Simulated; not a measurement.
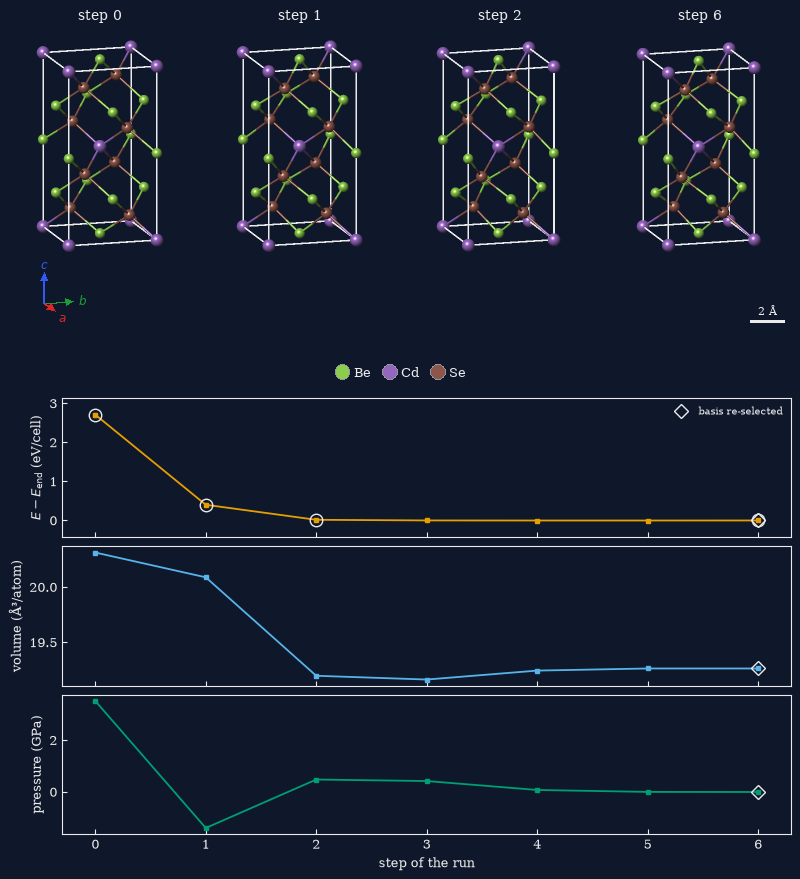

Frames of a relaxation of solid Be3CdSe4 (built on the Li3SbS4-121 type type), marked on the history of the run. A ball-and-stick model of the conventional cell (2 times the calculation's cell), seen slightly off an axis. Lengths and directions refer to the drawn axes.

Level of theory: DFT, PBEsol, plane waves, PAW. Set-up: plane-wave cutoff 420 eV; k-point mesh 6 × 6 × 6; occupations fermi dirac; smearing width 0.03 eV; no spin polarisation; cell and atoms relaxed; force threshold 0.01 eV/Å; at most 120 steps.

**Describe the path.**

The largest moves relative to the cell, 0.32 Å, are those of Se atoms. Be and Cd stay in place. The drawn cell changes as follows: a = b 5.508 → 5.391 Å (−2.1 %), c 10.711 → 10.606 Å (−1.0 %); the volume changes by −5.2 %. Among the contacts that change: Cd–Se 2.300 → 2.571 Å, Be–Se 2.430 → 2.227 Å, Be–Se 2.363 → 2.263 Å. Among the angles between lasting bonds that change: Se–Be–Se 113.0° → 98.7°, Be–Se–Be 106.5° → 114.7°, Be–Se–Cd 110.9° → 102.7°. The space group stays I-42m (No. 121). The energy falls by 2.711 eV per cell of the calculation in 5 accepted moves (6 points after the start). Largest force component: 2.9 eV/Å at the start, 0.00026 eV/Å at the end. Pressure: 3.51 GPa at the start and 0.00 GPa at the end. At 1 point the geometry stayed and the basis and grid were re-selected for the new cell (energy shift of 0.9 meV per cell of the calculation at most each time). Cost: 38 s on 4 threads of Arm Neoverse V1 (shared host), peak memory 0.62 GiB. Energy changes below include the shifts from bases selected anew. From step 0 to 1: Se atoms move most (0.19 Å), volume −1.1 %, energy −2.308 eV per cell of the calculation. From step 1 to 2: Se atoms move most (0.11 Å), volume −4.4 %, energy −0.385 eV per cell of the calculation. From step 2 to 6: Se atoms move most (0.03 Å), volume +0.3 %, energy −17.3 meV per cell of the calculation.

```tsv
step	E − E(0), meV/atom	largest force component, eV/Å	pressure, GPa	volume, Å³/atom	note
0	0.00	2.9169	3.51	20.312	
1	-288.54	0.9461	-1.39	20.088	
2	-336.67	0.2341	0.48	19.198	
3	-338.73	0.0576	0.42	19.164	
4	-338.94	0.0079	0.08	19.245	
5	-338.94	0.0003	0.00	19.264	
6	-338.83	0.0003	0.00	19.264	same geometry, new basis
```
